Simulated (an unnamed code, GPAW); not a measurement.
# Cutoff, mesh and smearing for Si/Nb(110), part 2 of 3

Wanted: a convergence study on the slab Si/Nb(110).

GPAW 26.7.0 and the unnamed code; unnamed-code plane waves; slab in vacuum with a dipole correction, relaxation; PAW set soft_1 (the session's first sound run).

So far: The structure; Relaxation.

## Step 2: Relaxation (continued)

The electrostatic potential energy of an electron (with the applied field's), less the Fermi level, planar mean oscillates, so the rows of the table below give means over windows of 2 Å about each position, cut where the curve ends. Its maxima inside the range that stand out by 2 % of the span (Å: eV): 10.1: -1.12, 12.6: -1.06, 14.8: -1.20. Its minima: 9.0: -20.2, 11.3: -19.9, 13.7: -20.0, 16.0: -19.7.

Electrostatic potential energy of an electron (with the applied field's), less the Fermi level, planar mean against z; means over each step:

```tsv
z (Å)	electrostatic potential energy of an electron (with the applied field's), less the Fermi level, planar mean (eV)
0	4.56
2	4.53
4	4.53
6	4.38
8	-5.12
10	-9.07
12	-9.99
14	-11.5
16	-12.1
18	-1.43
20	4.47
22	4.69
24	4.69
26	4.69
```

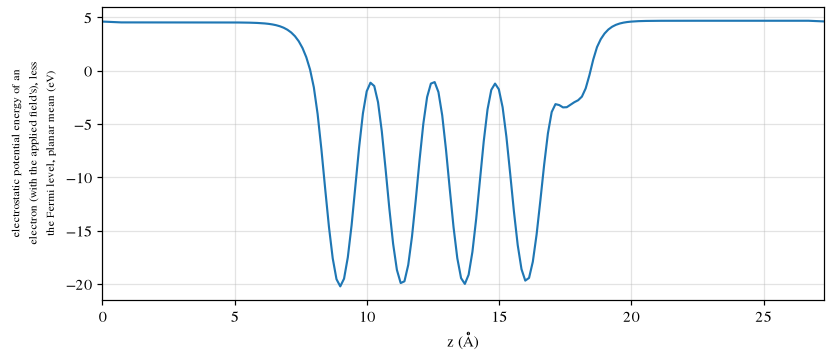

Electrostatic potential energy of an electron (with the applied field's), less the Fermi level, planar mean against z.

The valence density, planar mean oscillates, so the rows of the table below give means over windows of 2.28 Å about each position, cut where the curve ends. Its maxima inside the range that stand out by 2 % of the span (Å: e/Å³): 9.0: 1.29, 11.3: 1.28, 13.7: 1.29, 16.0: 1.28. Its minima: 10.1: 0.262, 12.6: 0.254, 14.8: 0.261.

Table of valence density, planar mean by z; means over each step:

```tsv
z (Å)	valence density, planar mean (e/Å³)
3.42	1.4e-5
5.70	0.00266
7.98	0.434
10.26	0.712
12.54	0.698
14.82	0.706
17.10	0.488
19.38	0.0356
21.66	1.3e-4
23.94	0
```

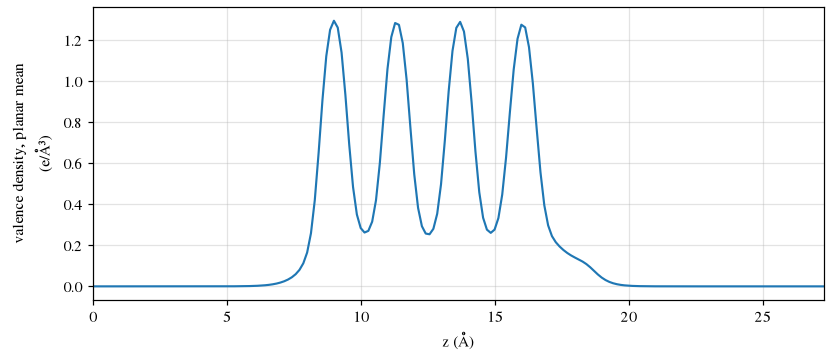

Valence density, planar mean against z.

The relaxation lowered the energy of the cell by 1.39 eV.

## Step 3: The slab's potential

The work function is the vacuum plateau of the electrostatic potential less the Fermi level; a dipole layer lets the two faces have plateaus of their own.

This step: GPAW, PAW setups; slab in vacuum (GPAW 26.7.0).

File run.py:

```python
import json
import numpy as np
from ase import Atoms
from gpaw import GPAW, PW

slab = Atoms(
    ['Nb', 'Nb', 'Nb', 'Nb', 'Nb', 'Nb', 'Nb', 'Nb', 'Nb', 'Nb', 'Nb', 'Nb', 'Nb', 'Nb', 'Nb', 'Nb', 'Si', 'Si'],
    positions=[
        [0.00000, 0.00000, 9.00000],
        [2.33345, 0.00000, 11.33345],
        [-0.00093, 0.00000, 13.68443],
        [2.33096, -0.00000, 16.13041],
        [2.33345, 1.65000, 9.00000],
        [4.66690, 1.65000, 11.33345],
        [2.33229, 1.65000, 13.69448],
        [4.66496, 1.65000, 15.93383],
        [2.33345, -1.65000, 9.00000],
        [4.66690, -1.65000, 11.33345],
        [2.33229, -1.65000, 13.69448],
        [4.66496, -1.65000, 15.93383],
        [4.66690, 0.00000, 9.00000],
        [7.00036, 0.00000, 11.33345],
        [4.66597, -0.00000, 13.68443],
        [6.99787, 0.00000, 16.13041],
        [4.66298, -0.00000, 17.82796],
        [9.32989, 0.00000, 17.82796]],
    cell=[[4.6669, -3.3, 0.0], [4.6669, 3.3, 0.0], [0.0, 0.0, 27.4128]],
    pbc=[True, True, False])

slab.calc = GPAW(mode=PW(400), xc='PBE', kpts={'size': (6, 6, 1), 'gamma': True},
                 occupations={'name': 'fermi-dirac', 'width': 0.1}, nbands='200%',
                 convergence={'density': 1e-05}, maxiter=200,
                 poissonsolver={'dipolelayer': 'xy'},
                 symmetry={'tolerance': 1e-3}, txt='slab.txt')
result = {}
energy = slab.get_potential_energy()
fermi = slab.calc.get_fermi_level()
v = slab.calc.get_electrostatic_potential().mean((0, 1)) - fermi
n = slab.calc.get_pseudo_density().mean((0, 1))
L = slab.cell[2, 2]
z = np.arange(len(v)) * L / len(v)
low, high = slab.positions[:, 2].min(), slab.positions[:, 2].max()
below, above = np.interp([low - 6.8, high + 6.8], z, v)
slopes = [np.interp(x, z, np.gradient(v, z)) for x in (low - 6.8, high + 6.8)]
eps = np.array([[slab.calc.get_eigenvalues(k, s) for k in range(len(slab.calc.get_ibz_k_points()))]
                for s in range(slab.calc.get_number_of_spins())]) - fermi
top, bottom = eps[eps < 0].max(), eps[eps > 0].min()
dipole = slab.get_dipole_moment()[2]
print(f'energy {energy:.4f} eV, Fermi level {fermi:.4f} eV, dipole {dipole:.5f} e A')
print(f'potential 6.8 A off the faces, from the Fermi level: lower {below:.4f} eV, upper {above:.4f} eV')
print(f'slope of the potential there: lower {slopes[0]:.5f}, upper {slopes[1]:.5f} eV/A')
print(f'nearest levels on the mesh: {top:.4f} and {bottom:.4f} eV')
print('magnetic moment', round(slab.get_magnetic_moment(), 3))
result.update(energy=energy, fermi=fermi, dipole=dipole, below=below, above=above, slopes=slopes, edges=[top, bottom],
              z=z.tolist(), v=v.tolist(), n=n.tolist(), positions=slab.positions.tolist(),
              forces=slab.get_forces(apply_constraint=False).tolist(), moments=slab.get_magnetic_moments().tolist())
json.dump(result, open('result.json', 'w'))
```

Run with:

```bash
$ OMP_NUM_THREADS=1 OPENBLAS_NUM_THREADS=1 python run.py
```

Numbers of over 12 decimals in the logs are rounded to 6 here.

The log of the run:

```text
energy -168.6929 eV, Fermi level 1.4092 eV, dipole -0.02596 e A
potential 6.8 A off the faces, from the Fermi level: lower 4.5373 eV, upper 4.6902 eV
slope of the potential there: lower -0.00010, upper 0.00007 eV/A
nearest levels on the mesh: -0.0087 and 0.0087 eV
magnetic moment 0.0
```

This step gave:

| Quantity | Value |
| --- | --- |
| dipole along the normal | -0.02596 e·Å |
| levels nearest the Fermi level on the mesh | -0.008686, 0.008701 eV from the Fermi level |
| upper work function | 4.690 eV |
| lower work function | 4.537 eV |

The electrostatic potential energy of an electron (without an applied field's), less the Fermi level, planar mean oscillates, so the rows of the table below give means over windows of 2.36 Å about each position, cut where the curve ends. Its maxima inside the range that stand out by 2 % of the span (Å: eV): 10.2: -1.08, 12.5: -0.980, 14.9: -1.19, 17.1: -2.90. Its minima: 9.0: -25.2, 11.4: -25.0, 13.7: -25.0, 16.1: -24.3, 17.8: -6.33.

Table of electrostatic potential energy of an electron (without an applied field's), less the Fermi level, planar mean by z; means over each step:

```tsv
z (Å)	electrostatic potential energy of an electron (without an applied field's), less the Fermi level, planar mean (eV)
1.18	4.54
3.54	4.54
5.90	4.38
8.26	-8.87
10.62	-11.4
12.98	-11.3
15.34	-11.3
17.70	-3.63
20.06	4.43
22.42	4.69
24.78	4.69
27.14	4.68
```

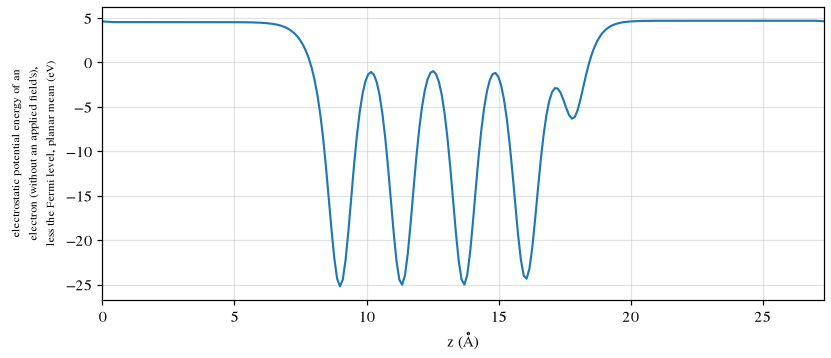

Electrostatic potential energy of an electron (without an applied field's), less the Fermi level, planar mean against z.

The pseudo valence density, planar mean oscillates, so the rows of the table below give means over windows of 2.36 Å about each position, cut where the curve ends. Its maxima inside the range that stand out by 2 % of the span (Å: e/Å³): 9.0: 1.57, 11.4: 1.56, 13.7: 1.56, 16.1: 1.50. Its minima: 10.1: 0.269, 12.4: 0.257, 14.8: 0.264.

The pseudo valence density, planar mean by z; means over each step:

```tsv
z (Å)	pseudo valence density, planar mean (e/Å³)
3.54	2.0e-5
5.90	0.00440
8.26	0.581
10.62	0.724
12.98	0.717
15.34	0.720
17.70	0.216
20.06	0.00985
22.42	1.8e-5
```

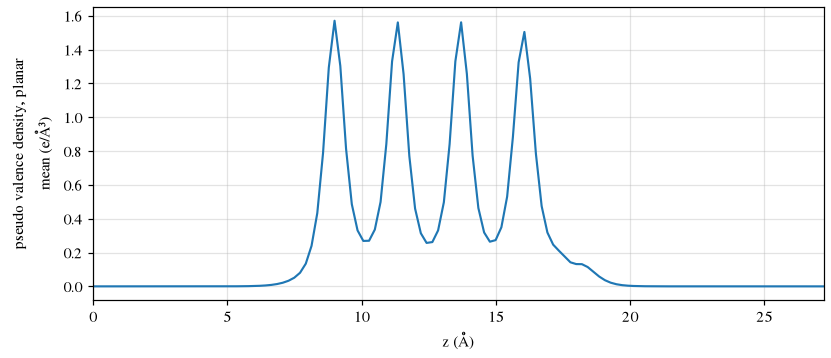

Pseudo valence density, planar mean, plotted against z.

Force by atom:

```tsv
atom	x (eV/Å)	y (eV/Å)	z (eV/Å)	size
Nb1	0.000	0.000	0.332	0.332
Nb2	0.000	0.000	-0.405	0.405
Nb3	0.000	0.000	-0.002	0.002
Nb4	0.000	0.000	-0.019	0.019
Nb5	0.000	0.000	0.421	0.421
Nb6	0.000	0.000	-0.276	0.276
Nb7	0.000	0.000	0.006	0.006
Nb8	0.000	0.000	-0.051	0.051
Nb9	0.000	0.000	0.421	0.421
Nb10	0.000	0.000	-0.276	0.276
Nb11	0.000	0.000	0.006	0.006
Nb12	0.000	0.000	-0.051	0.051
Nb13	0.000	0.000	0.332	0.332
Nb14	0.000	0.000	-0.405	0.405
Nb15	0.000	0.000	-0.002	0.002
Nb16	0.000	0.000	-0.019	0.019
Si17	0.000	0.000	0.001	0.001
Si18	0.000	0.000	0.001	0.001
```

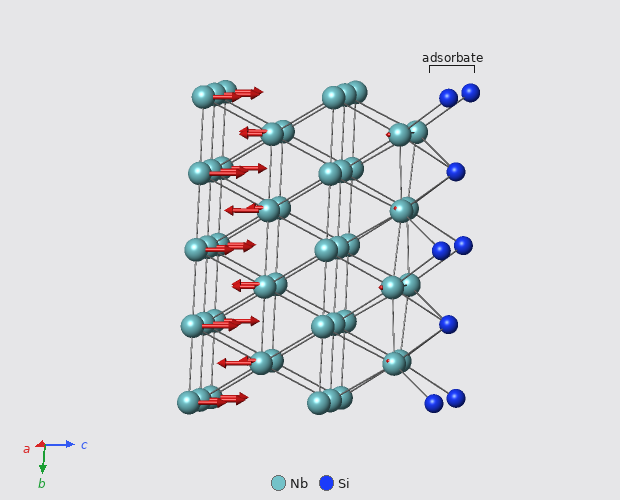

Force as arrows, the longest 0.421 eV/Å. 1×2×1 cells are drawn. Some periodic images of atoms are drawn too.

The potential is flat to 1.0e-4 eV/Å where it is read, so the vacuum is wide enough. The geometry is the other program's minimum; here the largest force on a free atom is 0.051 eV/Å.

## Step 4: Cutoff 200

The cutoff limits how sharply the smooth valence waves can vary, which tells mostly near the atoms.

run.py: that of step 3 with these lines changed.

```diff
@@ -29,3 +29,3 @@
 
-slab.calc = GPAW(mode=PW(400), xc='PBE', kpts={'size': (6, 6, 1), 'gamma': True},
+slab.calc = GPAW(mode=PW(200), xc='PBE', kpts={'size': (6, 6, 1), 'gamma': True},
                  occupations={'name': 'fermi-dirac', 'width': 0.1}, nbands='200%',
```

The log of the run:

```text
energy -161.2639 eV, Fermi level 1.4183 eV, dipole -0.02660 e A
potential 6.8 A off the faces, from the Fermi level: lower 4.5408 eV, upper 4.6956 eV
slope of the potential there: lower -0.00036, upper 0.00041 eV/A
nearest levels on the mesh: -0.0035 and 0.0078 eV
magnetic moment 0.0
```

The run finished. A setting was moved off its sound value on purpose, so it serves as a test and not as the result.

The fault put into the input: a cutoff under that of the base run: the energy of the cell lies 7.4 eV from the base value (ecut = 200).

Side by side:

```tsv
quantity	this run	sound run	difference
dipole along the normal (e·Å)	-0.026604	-0.025964	-6.4e-4
upper work function (eV)	4.6956	4.6902	0.00541
lower work function (eV)	4.5408	4.5373	0.00347
```

## Step 5: Cutoff 300

The cutoff limits how sharply the smooth valence waves can vary, which tells mostly near the atoms.

run.py: that of step 4 with these lines changed.

```diff
@@ -29,3 +29,3 @@
 
-slab.calc = GPAW(mode=PW(200), xc='PBE', kpts={'size': (6, 6, 1), 'gamma': True},
+slab.calc = GPAW(mode=PW(300), xc='PBE', kpts={'size': (6, 6, 1), 'gamma': True},
                  occupations={'name': 'fermi-dirac', 'width': 0.1}, nbands='200%',
```

The log of the run:

```text
energy -167.4656 eV, Fermi level 1.4112 eV, dipole -0.02557 e A
potential 6.8 A off the faces, from the Fermi level: lower 4.5405 eV, upper 4.6909 eV
slope of the potential there: lower -0.00019, upper 0.00015 eV/A
nearest levels on the mesh: -0.0085 and 0.0087 eV
magnetic moment 0.0
```

The run finished. A setting was moved off its sound value on purpose, so it serves as a test and not as the result.

The fault put into the input: a cutoff under that of the base run: the energy of the cell lies 1.2 eV from the base value (ecut = 300).

Side by side:

```tsv
quantity	this run	sound run	difference
dipole along the normal (e·Å)	-0.025566	-0.025964	4.0e-4
upper work function (eV)	4.6909	4.6902	7.1e-4
lower work function (eV)	4.5405	4.5373	0.00320
```

## Step 6: Cutoff 700: ecut = 700

The cutoff limits how sharply the smooth valence waves can vary, which tells mostly near the atoms.

run.py: that of step 5 with these lines changed.

```diff
@@ -29,3 +29,3 @@
 
-slab.calc = GPAW(mode=PW(300), xc='PBE', kpts={'size': (6, 6, 1), 'gamma': True},
+slab.calc = GPAW(mode=PW(700), xc='PBE', kpts={'size': (6, 6, 1), 'gamma': True},
                  occupations={'name': 'fermi-dirac', 'width': 0.1}, nbands='200%',
```

The log of the run:

```text
energy -168.9190 eV, Fermi level 1.4091 eV, dipole -0.02586 e A
potential 6.8 A off the faces, from the Fermi level: lower 4.5373 eV, upper 4.6898 eV
slope of the potential there: lower -0.00007, upper 0.00007 eV/A
nearest levels on the mesh: -0.0089 and 0.0087 eV
magnetic moment 0.0
```

Numbers from this step:

```
dipole along the normal                    : -0.02586 e·Å
levels nearest the Fermi level on the mesh : -0.008928, 0.008675 eV from the Fermi level
```

The electrostatic potential energy of an electron (without an applied field's), less the Fermi level, planar mean oscillates, so the rows of the table below give means over windows of 2.37 Å about each position, cut where the curve ends. Its maxima inside the range that stand out by 2 % of the span (Å: eV): 10.2: -1.10, 12.5: -0.994, 14.8: -1.17, 17.2: -2.89. Its minima: 9.0: -25.2, 11.3: -25.0, 13.7: -25.0, 16.1: -24.3, 17.8: -6.34.

Table of electrostatic potential energy of an electron (without an applied field's), less the Fermi level, planar mean by z; means over each step:

```tsv
z (Å)	electrostatic potential energy of an electron (without an applied field's), less the Fermi level, planar mean (eV)
1.19	4.54
3.56	4.54
5.93	4.37
8.29	-9.08
10.67	-11.4
13.04	-11.3
15.41	-11.3
17.77	-3.13
20.14	4.48
22.52	4.69
24.89	4.69
27.25	4.68
```

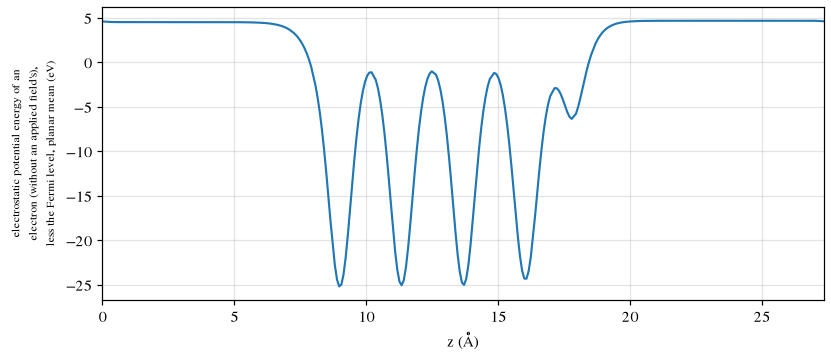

Electrostatic potential energy of an electron (without an applied field's), less the Fermi level, planar mean, plotted against z.

The pseudo valence density, planar mean oscillates, so the rows of the table below give means over windows of 2.28 Å about each position, cut where the curve ends. Its maxima inside the range that stand out by 2 % of the span (Å: e/Å³): 9.0: 1.57, 11.3: 1.53, 13.7: 1.56, 16.0: 1.50. Its minima: 10.1: 0.264, 12.6: 0.254, 14.8: 0.261.

The pseudo valence density, planar mean by z; means over each step:

```tsv
z (Å)	pseudo valence density, planar mean (e/Å³)
3.42	1.4e-5
5.70	0.00267
7.98	0.446
10.26	0.706
12.54	0.690
14.82	0.701
17.10	0.493
19.38	0.0365
21.66	1.3e-4
```

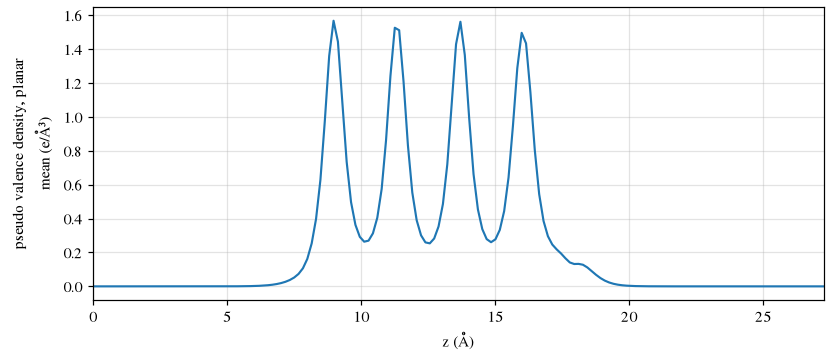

Pseudo valence density, planar mean against z.

Force by atom:

```tsv
atom	x (eV/Å)	y (eV/Å)	z (eV/Å)	size
Nb1	0.000	0.000	0.332	0.332
Nb2	0.000	0.000	-0.405	0.405
Nb3	0.000	0.000	-0.002	0.002
Nb4	0.000	0.000	-0.020	0.020
Nb5	0.000	0.000	0.421	0.421
Nb6	0.000	0.000	-0.276	0.276
Nb7	0.000	0.000	0.004	0.004
Nb8	0.000	0.000	-0.054	0.054
Nb9	0.000	0.000	0.421	0.421
Nb10	0.000	0.000	-0.276	0.276
Nb11	0.000	0.000	0.004	0.004
Nb12	0.000	0.000	-0.054	0.054
Nb13	0.000	0.000	0.332	0.332
Nb14	0.000	0.000	-0.405	0.405
Nb15	0.000	0.000	-0.002	0.002
Nb16	0.000	0.000	-0.020	0.020
Si17	0.000	0.000	-0.001	0.001
Si18	0.000	0.000	-0.001	0.001
```

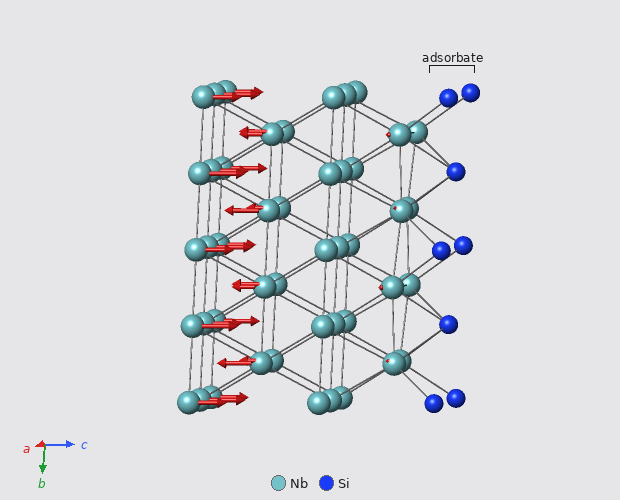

Force as arrows, the longest 0.421 eV/Å. 1×2×1 cells are drawn. Some periodic images of atoms are drawn too.

The upper face's work function is 4.690 eV, against 4.690 eV in the first plane-wave PBE run at this geometry.

## Step 7: K mesh 2×2

The mesh in the plane samples the bands: a metal's Fermi level needs it dense, and band edges must lie on it.

run.py: that of step 6 with these lines changed.

```diff
@@ -29,3 +29,3 @@
 
-slab.calc = GPAW(mode=PW(700), xc='PBE', kpts={'size': (6, 6, 1), 'gamma': True},
+slab.calc = GPAW(mode=PW(400), xc='PBE', kpts={'size': (2, 2, 1), 'gamma': True},
                  occupations={'name': 'fermi-dirac', 'width': 0.1}, nbands='200%',
```

The log of the run:

```text
energy -168.4184 eV, Fermi level 1.3895 eV, dipole -0.01102 e A
potential 6.8 A off the faces, from the Fermi level: lower 4.6176 eV, upper 4.6826 eV
slope of the potential there: lower -0.00010, upper 0.00007 eV/A
nearest levels on the mesh: -0.0098 and 0.0240 eV
magnetic moment 0.0
```

The run finished with changed settings (kpts = [2, 2]); it serves as a test.

The two runs compared:

```tsv
quantity	this run	sound run	difference
dipole along the normal (e·Å)	-0.011016	-0.025964	0.0149
upper work function (eV)	4.6826	4.6902	-0.00753
lower work function (eV)	4.6176	4.5373	0.0803
```

The two runs differ clearly in the lower work function: 4.62 eV against 4.54 eV.

## Step 8: K mesh 4×4

The mesh in the plane samples the bands: a metal's Fermi level needs it dense, and band edges must lie on it.

run.py: that of step 7 with these lines changed.

```diff
@@ -29,3 +29,3 @@
 
-slab.calc = GPAW(mode=PW(400), xc='PBE', kpts={'size': (2, 2, 1), 'gamma': True},
+slab.calc = GPAW(mode=PW(400), xc='PBE', kpts={'size': (4, 4, 1), 'gamma': True},
                  occupations={'name': 'fermi-dirac', 'width': 0.1}, nbands='200%',
```

The log of the run:

```text
energy -168.8105 eV, Fermi level 1.4154 eV, dipole -0.02238 e A
potential 6.8 A off the faces, from the Fermi level: lower 4.5412 eV, upper 4.6729 eV
slope of the potential there: lower -0.00009, upper 0.00007 eV/A
nearest levels on the mesh: -0.0171 and 0.0245 eV
magnetic moment 0.0
```

The run finished with changed settings (kpts = [4, 4]); it serves as a test.

The two runs compared:

```tsv
quantity	this run	sound run	difference
dipole along the normal (e·Å)	-0.022379	-0.025964	0.00359
upper work function (eV)	4.6729	4.6902	-0.0172
lower work function (eV)	4.5412	4.5373	0.00386
```

The two runs differ clearly in the dipole along the normal: -0.0224 e·Å against -0.0260 e·Å.

(Continued in part 3 of 3.)

[Logs are printed without paths, hosts, clocks, repeated set-up lines and the standing remarks that a program may print on its own settings, such as how far it seeks lower states.]

[Hosts, paths, dates, database ids (printed as entryN), source tags and the programs' standing remarks are cut or masked in the printed files.]
